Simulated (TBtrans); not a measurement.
# Benzenedithiol-13 between adatoms on two Al(111) faces, 3 x 3 cell: one junction, two ways to compute it

The conductance of benzenedithiol-13 between adatoms on two Al(111) faces, 3 x 3 cell, counted for one cell of the surface net, at zero bias, for electrons of each energy, on one geometry (PBE, SIESTA), by DZP basis; SZP basis. SZ, SZP and DZP are atomic-orbital bases of growing size. The atoms stand where they were built, without relaxation. Both spins are treated alike.

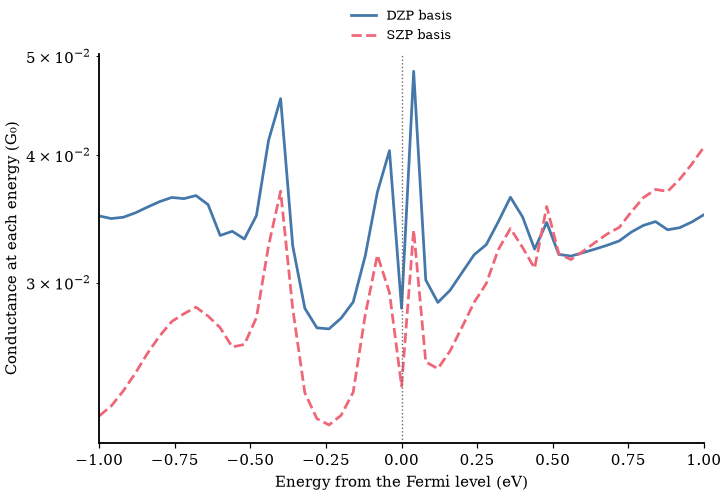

| run | conductance at the Fermi level (G₀ = 2e²/h) |
| --- | --- |
| DZP basis | 0.0283 |
| SZP basis | 0.0238 |

At the Fermi level the conductances lie within 20 % of each other. Elsewhere in the window they part by up to a factor of 1.6. Peaks and dips narrower than the step between energies can be missed or misdrawn.

Measured cost of this study's runs, whether or not they are used above (TBtrans, transmission, PBE, Al37H2C3S, 86 atoms, k-mesh 4×4×2, transverse mesh 4×4), all on 4 MPI ranks of Arm Neoverse V1, shared host:

| basis | wall time |
| --- | --- |
| DZP | 9.9 min |
| SZP | 3.4 min |

Each time is that of one step. Some steps read the files of earlier runs, which need not all be listed here.
